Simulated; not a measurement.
# Geometry relaxation, with input and output: CH5Al

System: CH5Al.
Method: RHF/6-31G*.

The input holds or restrains some coordinates. It belongs to a series of runs on one base structure; here: pulled along the bonds that form and break, towards end B.

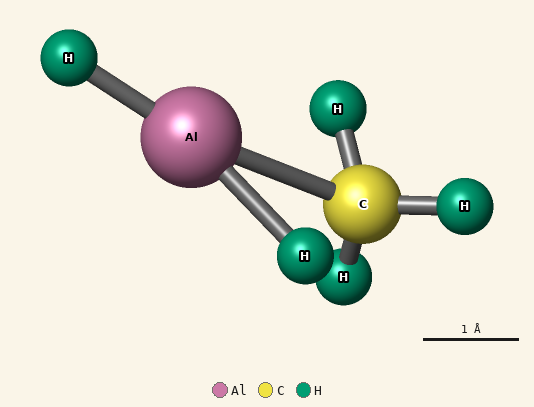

Figure 1. The structure as given in the input (ball-and-stick view, seen at a tilt). Sticks mark near contacts. Bond lengths as drawn: Al–C 2.17 Å, Al–H 1.56 to 1.76 Å and C–H 1.11 Å.

The input:
```yaml
crystal:
  periodic: [false, false, false]
  atoms:
    - { symbol: Al, position_ang: [0.0, 0.0, 0.0] }
    - { symbol: C, position_ang: [1.4047, 0.0, 1.654] }
    - { symbol: H, position_ang: [0.4051, -0.3092, 2.0245] }
    - { symbol: H, position_ang: [2.1723, -0.7111, 2.0245] }
    - { symbol: H, position_ang: [1.6368, 1.0203, 2.0245] }
    - { symbol: H, position_ang: [1.7519, 0.0, 0.1685] }
    - { symbol: H, position_ang: [-1.351, 0.0, -0.78] }
basis:
  gaussian: { orbitals: "6-31G*" }
hamiltonian:
  xc: hf
relax:
  f_tol: 0.15
  max_steps: 25
  restrain:
    - { distance: [1, 5], at: 1.11, k: 30.0 }
    - { distance: [0, 1], at: 3.17, k: 30.0 }
    - { distance: [0, 5], at: 2.76, k: 30.0 }
output:
  orbitals: {}
```

Run on 1 thread of Arm Neoverse V1, 24 GiB of memory available, shared host.

Launched with:
```bash
dft run input.yaml --threads 1 --pin off --max-ram 2048MiB --backend cpu --events-out ev --progress --plain --runs-dir out
```

The program's output:
```
The last accepted step is kept in [file] (removed where the run ends without a failure and the disk answers)
Engine: dft, aarch64-unknown-linux-gnu
Functional definition: HF
  exchange = exact_x
  correlation = 0
502 factors; integrals over basis functions are off by at most 7.0e-4 eV
mean field evaluation 1: about -7683.5584 eV, gradient 2.2e1 eV
mean field evaluation 2: about -7683.5618 eV, gradient 2.2e1 eV
mean field evaluation 4: about -7685.1394 eV, gradient 2.2e0 eV
mean field evaluation 8: about -7685.2504 eV, gradient 3.3e-1 eV
mean field evaluation 16: about -7683.8670 eV, gradient 1.3e1 eV
mean field evaluation 32: about -7683.5763 eV, gradient 9.5e0 eV
mean field evaluation 64: about -7685.2720 eV, gradient 6.2e-2 eV
mean field -7685.27199732 eV, -282.4285366371 hartree, gradient 1.5e-5 eV, S^2 0.000000; 1 other end points of the search recorded, 0 dependent functions left out
the calculation of the forces begins
reference -7685.27199732 eV, -282.4285366371 hartree; 12, 12 occupied and 32, 32 virtual orbitals, 502 factors
relax step   1: F+E_penalty+E_count = -7685.27199732 eV  Δ(F+E_penalty+E_count) = +0.000e0 eV  max|allowed force component| = 4.124e0 eV/Å  E_restraint = 32.59051898 eV  max|allowed force component, restraints' pulls added| = 4.516e1 eV/Å  Δτ_max = 0.0000 Å  (106 SCF iters, accepted)
  distance C 1 - H 5 = 1.5255 Å
  distance Al 0 - C 1 = 2.1700 Å
  distance Al 0 - H 5 = 1.7600 Å
these checks for a lower state are left out or cut short: starts, cluster_reference, orbital_swaps, neighbouring_geometries, increment
502 factors; integrals over basis functions are off by at most 7.2e-4 eV
mean field -7685.28934388 eV, -282.4291741113 hartree, gradient 2.3e-5 eV, S^2 0.000000; 0 other end points of the search recorded, 0 dependent functions left out
[... from here on the field's lines of each further geometry are left out, up to the last ...]
relax step   2: F+E_penalty+E_count = -7685.28934388 eV  Δ(F+E_penalty+E_count) = -1.735e-2 eV  max|allowed force component| = 5.505e0 eV/Å  E_restraint = 18.52738654 eV  max|allowed force component, restraints' pulls added| = 3.391e1 eV/Å  Δτ_max = 0.1903 Å  (42 SCF iters, accepted)
relax step   3: F+E_penalty+E_count = -7685.90114933 eV  Δ(F+E_penalty+E_count) = -6.118e-1 eV  max|allowed force component| = 9.526e0 eV/Å  E_restraint = 7.33818414 eV  max|allowed force component, restraints' pulls added| = 1.609e1 eV/Å  Δτ_max = 0.1948 Å  (32 SCF iters, accepted)
relax step   4: F+E_penalty+E_count = -7687.49940021 eV  Δ(F+E_penalty+E_count) = -1.598e0 eV  max|allowed force component| = 9.003e0 eV/Å  E_restraint = 1.28710297 eV  max|allowed force component, restraints' pulls added| = 9.003e0 eV/Å  Δτ_max = 0.1951 Å  (29 SCF iters, accepted)
relax step   5: F+E_penalty+E_count = -7689.19900466 eV  Δ(F+E_penalty+E_count) = -1.700e0 eV  max|allowed force component| = 5.209e0 eV/Å  E_restraint = 0.08930362 eV  max|allowed force component, restraints' pulls added| = 5.209e0 eV/Å  Δτ_max = 0.1908 Å  (26 SCF iters, accepted)
relax step   6: F+E_penalty+E_count = -7690.25119423 eV  Δ(F+E_penalty+E_count) = -1.052e0 eV  max|allowed force component| = 1.589e0 eV/Å  E_restraint = 0.05424833 eV  max|allowed force component, restraints' pulls added| = 2.861e0 eV/Å  Δτ_max = 0.1946 Å  (25 SCF iters, accepted)
relax step   7: F+E_penalty+E_count = -7690.45365215 eV  Δ(F+E_penalty+E_count) = -2.025e-1 eV  max|allowed force component| = 8.683e-1 eV/Å  E_restraint = 0.05859424 eV  max|allowed force component, restraints' pulls added| = 1.543e0 eV/Å  Δτ_max = 0.2000 Å  (25 SCF iters, accepted)
relax step   8: F+E_penalty+E_count = -7690.53869511 eV  Δ(F+E_penalty+E_count) = -8.504e-2 eV  max|allowed force component| = 7.294e-1 eV/Å  E_restraint = 0.05650924 eV  max|allowed force component, restraints' pulls added| = 1.022e0 eV/Å  Δτ_max = 0.2000 Å  (23 SCF iters, accepted)
relax step   9: F+E_penalty+E_count = -7690.58280359 eV  Δ(F+E_penalty+E_count) = -4.411e-2 eV  max|allowed force component| = 6.475e-1 eV/Å  E_restraint = 0.02130041 eV  max|allowed force component, restraints' pulls added| = 5.556e-1 eV/Å  Δτ_max = 0.1973 Å  (25 SCF iters, accepted)
relax step  10: F+E_penalty+E_count = -7690.64022475 eV  Δ(F+E_penalty+E_count) = -5.742e-2 eV  max|allowed force component| = 4.971e-1 eV/Å  E_restraint = 0.01388806 eV  max|allowed force component, restraints' pulls added| = 4.131e-1 eV/Å  Δτ_max = 0.2000 Å  (24 SCF iters, accepted)
relax step  11: F+E_penalty+E_count = -7690.68377474 eV  Δ(F+E_penalty+E_count) = -4.355e-2 eV  max|allowed force component| = 4.629e-1 eV/Å  E_restraint = 0.00872833 eV  max|allowed force component, restraints' pulls added| = 2.541e-1 eV/Å  Δτ_max = 0.2000 Å  (24 SCF iters, accepted)
relax step  12: F+E_penalty+E_count = -7690.71143877 eV  Δ(F+E_penalty+E_count) = -2.766e-2 eV  max|allowed force component| = 4.424e-1 eV/Å  E_restraint = 0.00608158 eV  max|allowed force component, restraints' pulls added| = 1.295e-1 eV/Å  Δτ_max = 0.2000 Å  (23 SCF iters, accepted)
relax step  13: F+E_penalty+E_count = -7690.71739384 eV  Δ(F+E_penalty+E_count) = -5.955e-3 eV  max|allowed force component| = 4.712e-1 eV/Å  E_restraint = 0.00680470 eV  max|allowed force component, restraints' pulls added| = 4.077e-1 eV/Å  Δτ_max = 0.1900 Å  (23 SCF iters, accepted)
the calculation of the forces begins
reference -7690.72206221 eV, -282.6288228274 hartree; 12, 12 occupied and 32, 32 virtual orbitals, 503 factors
relax step  14: F+E_penalty+E_count = -7690.72206221 eV  Δ(F+E_penalty+E_count) = -4.668e-3 eV  max|allowed force component| = 4.185e-1 eV/Å  E_restraint = 0.00448079 eV  max|allowed force component, restraints' pulls added| = 3.939e-2 eV/Å  Δτ_max = 0.0404 Å  (21 SCF iters, accepted)
  distance C 1 - H 5 = 1.0959 Å
  distance Al 0 - C 1 = 3.1796 Å
  distance Al 0 - H 5 = 2.7628 Å
```

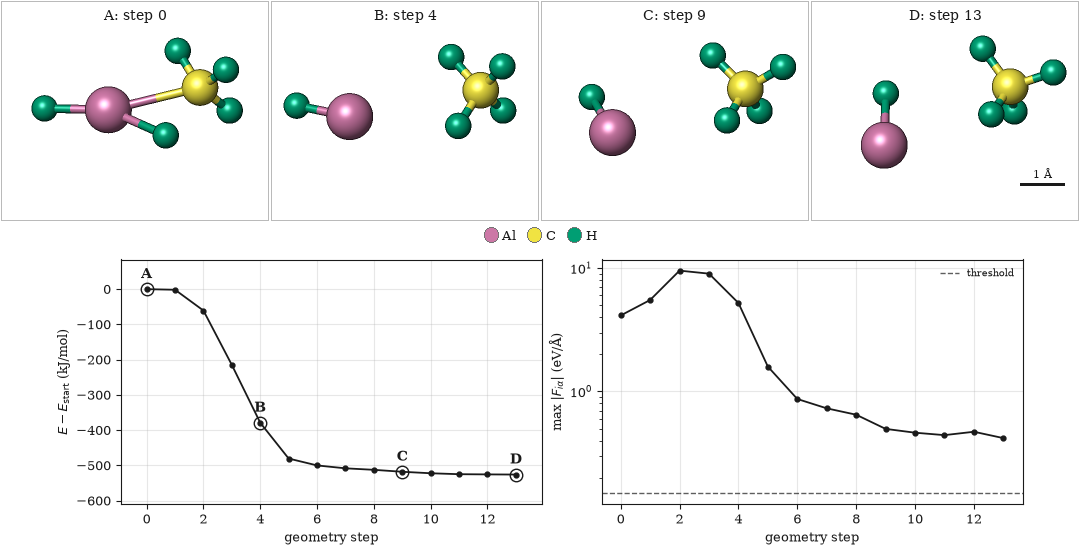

Figure 2. Frames of the restrained relaxation (ball-and-stick view, seen at a tilt) above the curves, on which the letters mark them (the first geometry is step 0 here and step 1 in the log).

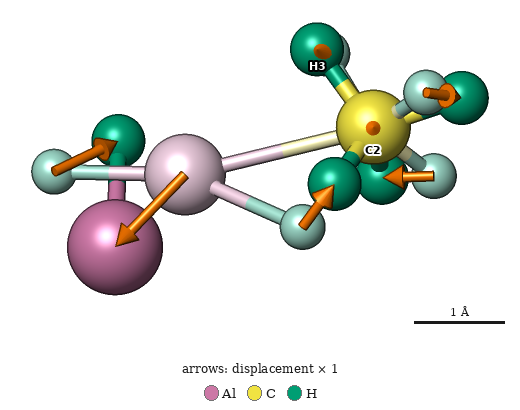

Figure 3. Start (faint) and end (solid) with the displacements as orange arrows, at true length (ball-and-stick view, seen at a tilt). The two geometries are laid on each other by the best rigid fit. Over 13 geometry steps the energy falls by 525.9 kJ/mol. Largest force component: 4.1 eV/Å at the start, 0.42 eV/Å at the end. The atom that moves furthest after the best rigid fit is Al1 (1.13 Å). By element the largest moves are Al 1.13 Å, H 0.91 Å, C 0.13 Å. Among the contacts that change: Al1–C2 2.170 → 3.180 Å, Al1–H6 1.760 → 2.763 Å, C2–H6 1.526 → 1.096 Å, Al1–H7 1.560 → 1.653 Å. New bonds form: C2–H6 (1.53 → 1.10 Å). Bonds break: Al1–C2 (2.17 → 3.18 Å), Al1–H6 (1.76 → 2.76 Å). (Atoms are counted from 1 in the order of the input.)

```
503 factors; integrals over basis functions are off by at most 5.4e-4 eV
mean field -7690.72206221 eV, -282.6288228274 hartree, gradient 2.6e-5 eV, S^2 0.000000; 1 other end points of the search recorded, 0 dependent functions left out
the calculation of the forces begins
reference -7690.72206221 eV, -282.6288228274 hartree; 12, 12 occupied and 32, 32 virtual orbitals, 503 factors
Total energy: -7690.72206221 eV, -282.6288228274 hartree
Atom 0 at    -0.131759     0.182209    -1.100618 Å, force    -0.224665     0.041832    -0.269490 eV/Å
Atom 1 at     1.483281    -0.078721     1.625844 Å, force     0.306730    -0.128494    -0.119776 eV/Å
Atom 2 at     0.625998    -0.710248     1.818493 Å, force     0.007637    -0.039390     0.015884 eV/Å
Atom 3 at     2.227782    -0.233774     2.398965 Å, force    -0.027875     0.011431    -0.013843 eV/Å
Atom 4 at     1.168910     0.958413     1.635951 Å, force     0.032570     0.026629    -0.006573 eV/Å
Atom 5 at     1.935605    -0.328826     0.659462 Å, force    -0.116622     0.089266     0.418471 eV/Å
Atom 6 at    -1.290016     0.210948     0.077904 Å, force     0.022226    -0.001276    -0.024673 eV/Å
Dipole moment:     0.012564    -0.014238     0.188535 e Å
```

Trajectory as extended XYZ (Å, eV, eV/Å), 14 frames, from step=1 to step=14:
```
7
Properties=species:S:1:pos:R:3:forces:R:3 step=1 energy=-7685.27200
Al    0.0000    0.0000    0.0000    4.1240  -0.3765  -2.6419
C     1.4047    0.0000    1.6540   -0.1609   1.0245   2.0508
H     0.4051   -0.3092    2.0245    0.2644  -0.2208   1.1598
H     2.1723   -0.7111    2.0245   -0.9552   0.3447  -0.7467
H     1.6368    1.0203    2.0245   -0.4499  -0.7593   0.0208
H     1.7519    0.0000    0.1685   -1.7005  -0.2366  -1.1400
H    -1.3510    0.0000   -0.7800   -1.1219   0.2240   1.2971
7
Properties=species:S:1:pos:R:3:forces:R:3 step=2 energy=-7685.28934
Al   -0.1566   -0.0023   -0.1080    2.6381   0.2268  -1.4612
C     1.4721    0.0045    1.6864    2.1661   0.0204  -2.2321
H     0.4164   -0.3080    2.0271    1.5929   0.2468  -1.4709
H     2.1765   -0.7154    2.0256    0.5980  -0.4468   1.2988
H     1.6382    1.0212    2.0280    0.2363  -0.0136   0.1479
H     1.8464   -0.0013    0.2383   -1.8824   0.0539   5.5049
H    -1.3732    0.0013   -0.7814   -5.3491  -0.0874  -1.7874
7
Properties=species:S:1:pos:R:3:forces:R:3 step=3 energy=-7685.90115
Al   -0.3198    0.0014   -0.2144    7.0487   0.3710   1.8817
C     1.5770    0.0025    1.6848   -1.9991   0.7344  -3.6587
H     0.4387   -0.3031    2.0016    3.2898   0.5013  -1.5957
H     2.1907   -0.7235    2.0449    2.1609  -1.5599   2.1471
H     1.6443    1.0224    2.0281    0.7914   0.0844   0.3406
H     1.9199    0.0010    0.3801   -1.7660   0.0272   5.3245
H    -1.4309   -0.0008   -0.8092   -9.5257  -0.1584  -4.4394
7
Properties=species:S:1:pos:R:3:forces:R:3 step=4 energy=-7687.49940
Al   -0.4460    0.0112   -0.3504    7.5489   0.3770   2.1047
C     1.6555    0.0095    1.6913   -2.8212   0.0066  -2.3918
H     0.5106   -0.2943    1.9836    3.2241   0.4343  -1.5941
H     2.2338   -0.7473    2.0839    1.7728  -0.8762   2.0940
H     1.6648    1.0257    2.0386    1.0963   0.1846   0.6010
H     2.0007   -0.0004    0.5577   -1.8184   0.0927   2.9519
H    -1.5995   -0.0045   -0.8887   -9.0025  -0.2190  -3.7656
7
Properties=species:S:1:pos:R:3:forces:R:3 step=5 energy=-7689.19901
Al   -0.4721    0.0233   -0.4943    4.2872   0.2921   0.3432
C     1.6849    0.0072    1.7295   -1.7258  -0.3132  -1.4460
H     0.5988   -0.2891    1.9449    1.8418   0.1518  -1.0172
H     2.2774   -0.7579    2.1500    1.0413  -0.0688   1.5431
H     1.7051    1.0285    2.0685    0.9885   0.0744   0.6717
H     2.0095   -0.0010    0.6548   -1.2242   0.0534   1.3765
H    -1.7839   -0.0109   -0.9374   -5.2088  -0.1896  -1.4713
7
Properties=species:S:1:pos:R:3:forces:R:3 step=6 energy=-7690.25119
Al   -0.4257    0.0435   -0.6823    1.0193   0.1607  -0.7549
C     1.6800   -0.0007    1.7516    0.8250  -0.0048  -0.6715
H     0.6570   -0.3009    1.8934   -0.2512  -0.2462  -0.2869
H     2.3087   -0.7330    2.2394    0.1890   0.3556   0.6597
H     1.7548    1.0190    2.1159    0.4447  -0.1910   0.3351
H     2.0023   -0.0077    0.6994   -0.6376   0.0197   0.7362
H    -1.9573   -0.0201   -0.9015   -1.5892  -0.0940  -0.0178
7
Properties=species:S:1:pos:R:3:forces:R:3 step=7 energy=-7690.45365
Al   -0.3580   -0.0517   -0.7691   -0.1931  -0.0174  -0.8683
C     1.6700   -0.0150    1.7349    0.7922   0.0096  -0.0247
H     0.6852   -0.4422    1.8514   -0.0994  -0.1823  -0.1231
H     2.3692   -0.6058    2.3273   -0.1326   0.3421   0.1738
H     1.6259    1.0223    2.0617    0.2166  -0.1700   0.0991
H     2.0140   -0.0499    0.6983   -0.3185  -0.0185   0.5453
H    -1.9864    0.1423   -0.7884   -0.2652   0.0364   0.1979
7
Properties=species:S:1:pos:R:3:forces:R:3 step=8 energy=-7690.53870
Al   -0.2901   -0.0724   -0.8583   -0.5864   0.0370  -0.7294
C     1.6486   -0.0228    1.7109    0.4091  -0.0510   0.3351
H     0.6789   -0.5084    1.7973    0.1254  -0.0493  -0.0363
H     2.3493   -0.5348    2.3770   -0.2394   0.2797  -0.0790
H     1.5357    1.0219    2.0020    0.1468  -0.2016  -0.0256
H     2.0270   -0.0874    0.6938   -0.0968   0.0144   0.3686
H    -1.9297    0.2038   -0.6068    0.2412  -0.0293   0.1666
7
Properties=species:S:1:pos:R:3:forces:R:3 step=9 energy=-7690.58280
Al   -0.2422   -0.0846   -0.9152   -0.6475   0.0607  -0.5904
C     1.6216   -0.0284    1.6849    0.1858  -0.1353   0.4025
H     0.6647   -0.5544    1.7564    0.2804   0.0871   0.0029
H     2.3143   -0.4799    2.4037   -0.2416   0.1749  -0.2724
H     1.4659    1.0174    1.9499    0.0728  -0.1711  -0.1227
H     2.0267   -0.1132    0.6767   -0.0130   0.0431   0.4836
H    -1.8312    0.2431   -0.4404    0.3631  -0.0594   0.0965
7
Properties=species:S:1:pos:R:3:forces:R:3 step=10 energy=-7690.64023
Al   -0.2068   -0.0509   -0.9736   -0.4971   0.0487  -0.4876
C     1.5873   -0.0321    1.6664    0.1835  -0.1294   0.2076
H     0.6416   -0.5726    1.7337    0.1678   0.0935   0.0117
H     2.2691   -0.4490    2.4082   -0.1214   0.0883  -0.1663
H     1.4183    1.0184    1.8931    0.0218  -0.1219  -0.0999
H     2.0191   -0.1440    0.6708   -0.0216   0.0612   0.4651
H    -1.7089    0.2303   -0.2827    0.2671  -0.0405   0.0694
7
Properties=species:S:1:pos:R:3:forces:R:3 step=11 energy=-7690.68378
Al   -0.1790   -0.0030   -1.0243   -0.4000   0.0463  -0.3823
C     1.5527   -0.0388    1.6490    0.2116  -0.1132   0.0460
H     0.6180   -0.5918    1.7217    0.0901   0.0770   0.0126
H     2.2311   -0.4140    2.4115   -0.0575   0.0474  -0.1021
H     1.3666    1.0166    1.8288    0.0005  -0.0910  -0.0638
H     2.0055   -0.1802    0.6645   -0.0454   0.0621   0.4629
H    -1.5751    0.2112   -0.1352    0.2006  -0.0286   0.0268
7
Properties=species:S:1:pos:R:3:forces:R:3 step=12 energy=-7690.71144
Al   -0.1610    0.0482   -1.0679   -0.3122   0.0418  -0.2962
C     1.5175   -0.0478    1.6329    0.2512  -0.1164  -0.0397
H     0.5999   -0.6211    1.7229    0.0384   0.0559   0.0090
H     2.2032   -0.3695    2.4109   -0.0187   0.0342  -0.0712
H     1.3029    1.0084    1.7617   -0.0100  -0.0561  -0.0265
H     1.9835   -0.2181    0.6576   -0.0642   0.0553   0.4424
H    -1.4262    0.1997   -0.0022    0.1155  -0.0146  -0.0179
7
Properties=species:S:1:pos:R:3:forces:R:3 step=13 energy=-7690.71739
Al   -0.1393    0.1558   -1.1102   -0.3177   0.0427  -0.1385
C     1.4799   -0.0723    1.6208    0.3335  -0.0351   0.0488
H     0.6080   -0.7009    1.7835    0.1257   0.1368  -0.0271
H     2.2078   -0.2636    2.4116   -0.1677   0.0791  -0.2304
H     1.1891    0.9795    1.6459    0.0442  -0.2766   0.0319
H     1.9468   -0.3032    0.6550   -0.1175   0.0555   0.4712
H    -1.2725    0.2048    0.1094    0.0995  -0.0023  -0.1557
7
Properties=species:S:1:pos:R:3:forces:R:3 step=14 energy=-7690.72206
Al   -0.1318    0.1822   -1.1006   -0.2247   0.0418  -0.2695
C     1.4833   -0.0787    1.6258    0.3067  -0.1285  -0.1198
H     0.6260   -0.7102    1.8185    0.0076  -0.0394   0.0159
H     2.2278   -0.2338    2.3990   -0.0279   0.0114  -0.0138
H     1.1689    0.9584    1.6360    0.0326   0.0266  -0.0066
H     1.9356   -0.3288    0.6595   -0.1166   0.0893   0.4185
H    -1.2900    0.2109    0.0779    0.0222  -0.0013  -0.0247
```

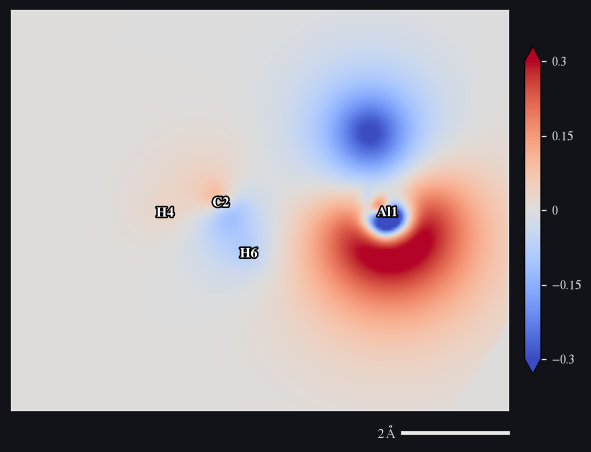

Figure 4. The HOMO on the plane of atoms H4, C2 and H6 (values in Å⁻³ᐟ²; the overall sign is arbitrary). By Hirshfeld shares it lies mainly on Al1 (80 %) and H7 (15 %). Its energy is −7.63 eV.

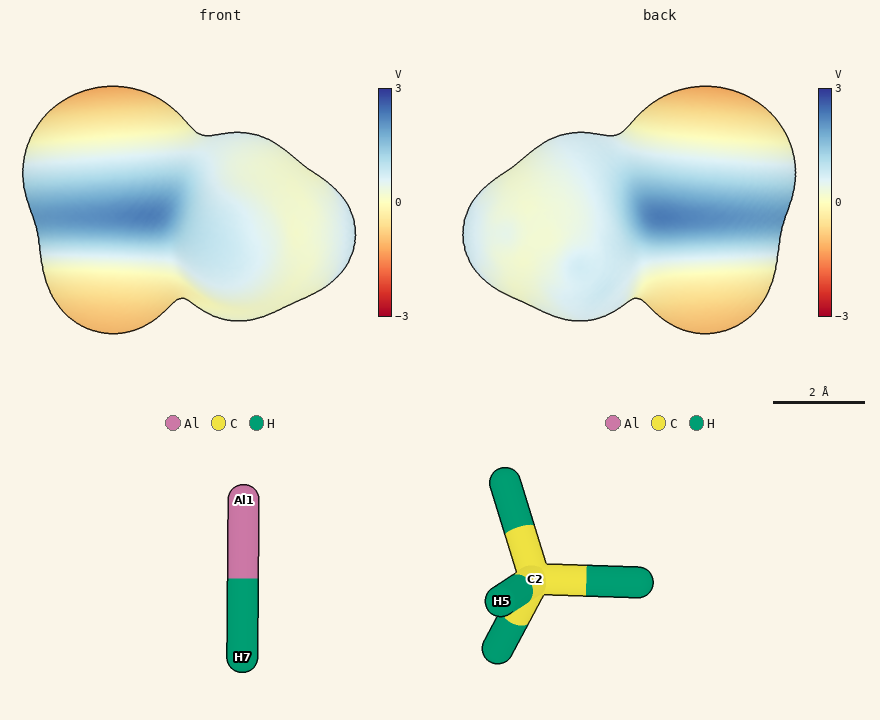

Figure 5. The electrostatic potential painted on the density surface at 0.002 e/bohr³, seen face on and from behind; red is negative and blue positive. The bare structure is drawn below in the same view.

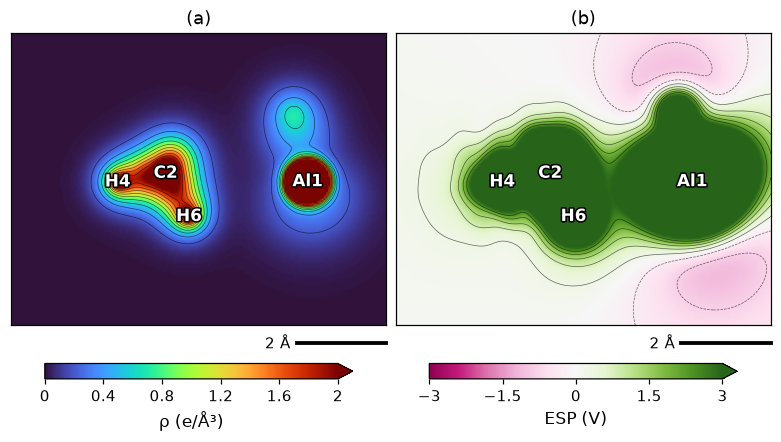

Figure 6. (a) total electron density; (b) molecular electrostatic potential on the plane of atoms H4, C2 and H6. The section cuts through Al, C and H sites.

Summary:

| quantity | value |
| --- | --- |
| outcome | converged under the restraints of the input |
| total energy | −7690.7221 eV |
| mean-field energy | −7690.7221 eV |
| largest force (length of the vector) at the end, held atoms and coordinates included | 0.443 eV/Å |
| wall time | 7.8 s |
| peak memory | 0.092 GiB |
